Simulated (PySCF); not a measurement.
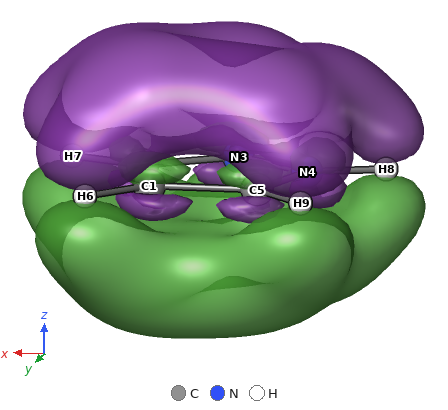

C3H4N2, SMILES `c1cn[nH]c1`. Change of the electron density in a uniform field of 0.21 V/Å, surfaces at ±0.0006 e/Å³ (purple: gain, green: loss).

Method: LDA (SVWN)/aug-cc-pVDZ; geometry: GFN2-xTB; program: PySCF. No frequency check shows the geometry to be a minimum.

Geometry (Å), atoms numbered from 1:

```
C1       0.7221    0.9466    0.0000
C2       1.0839   -0.4094    0.0000
N3       0.0184   -1.1840    0.0000
N4      -1.0238   -0.3595    0.0000
C5      -0.6517    0.9369    0.0000
H6       1.3718    1.7969    0.0000
H7       2.0660   -0.8380    0.0000
H8      -1.9591   -0.7341    0.0000
H9      -1.3668    1.7344    0.0000
```

Question: Along which Cartesian direction does the field point?

Answer: Along −z: electrons gather on the +z side, against the field.

Question: How large is the response?

Answer: The induced dipole is 0.35 D (along the field); α along this axis, from the fields in both directions, is 35 bohr³ (5.1 Å³).

Question: Which atoms gain and lose the most charge?

Answer: Hardly any: no atom's Hirshfeld charge changes by as much as 0.002 e. The density shifts from one side of each atom to the other; 0.035 electrons are displaced in all.

Cost: the PySCF run behind this (9 atoms in its input) needed 30 s (wall time) on one thread of Arm Neoverse V2. The host was shared with other jobs, which can slow a run.
